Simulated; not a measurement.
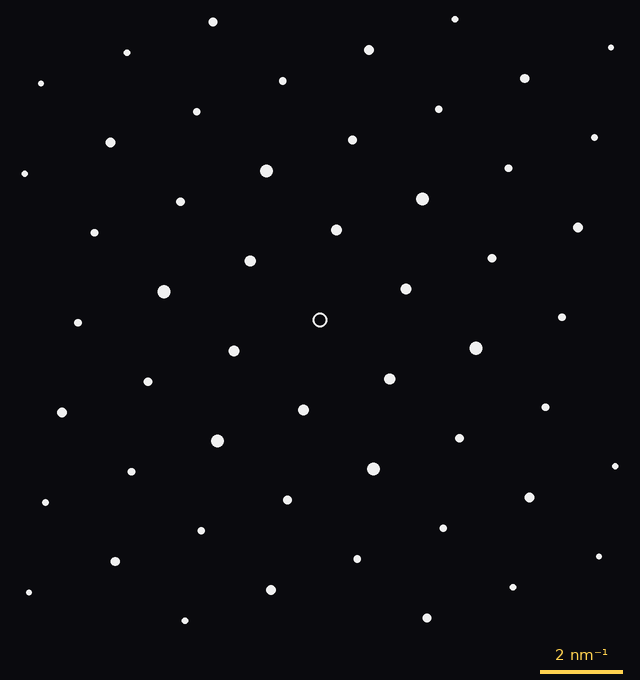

Simulated selected-area electron diffraction pattern (120 kV, kinematic approximation, thin crystal, B = 0.8 Å² for all atoms).

It belongs to CmSb, space group P6_3/mmc (No. 194), a = 5.117 Å, c = 12.569 Å (hexagonal axes). Structure: the geometry relaxed at fixed volume with DFT PBEsol, scalar-relativistic, plane waves, PAW; the starting structure was generated, so it need not be a known form of this composition.

Determine the zone axis from the geometry of the pattern.

The spots form a hexagonal net with both shortest vectors at d = 4.43 Å, 60.0° apart. They index as 1 -1 0 and 1 0 0, so the zone axis is [001].

Run time: the PBEsol fixed-volume relaxation behind this (4 atoms in its input) took 53 s on 4 threads (processor not recorded). The program was a development build.
